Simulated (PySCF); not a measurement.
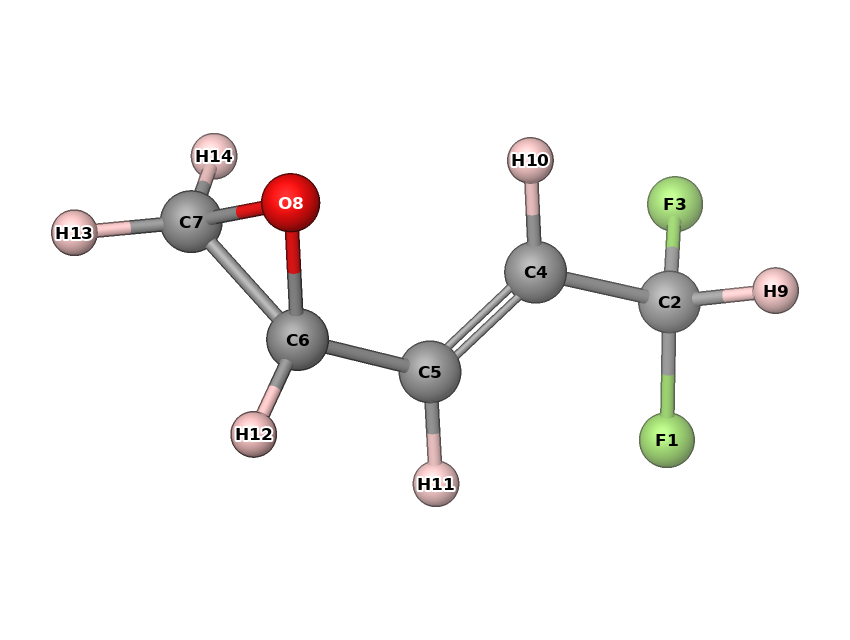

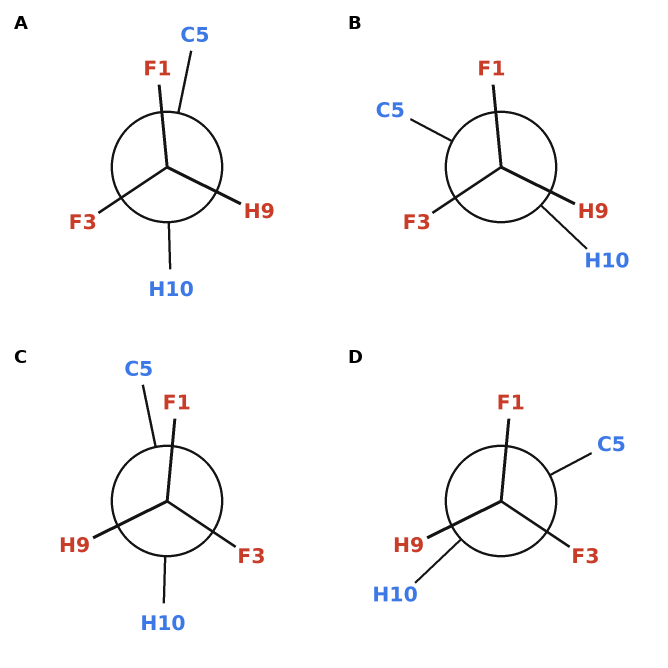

Distant atoms are faded towards the background colour. Bonds that would overlap in a projection are set slightly apart. The computed structure is the end point of a GFN2-xTB optimisation. No frequency run is at hand to confirm it as a minimum.

Q: Which Newman projection shows the view along C2–C4, with C2 in front?

A: A. The torsion angle F1–C2–C4–C5 is 3°, synperiplanar (eclipsed).

Timing: the PBE0/pcSseg-1 NMR shielding run behind this (14 atoms in its input) took 20 s of wall time on one thread (processor not recorded).
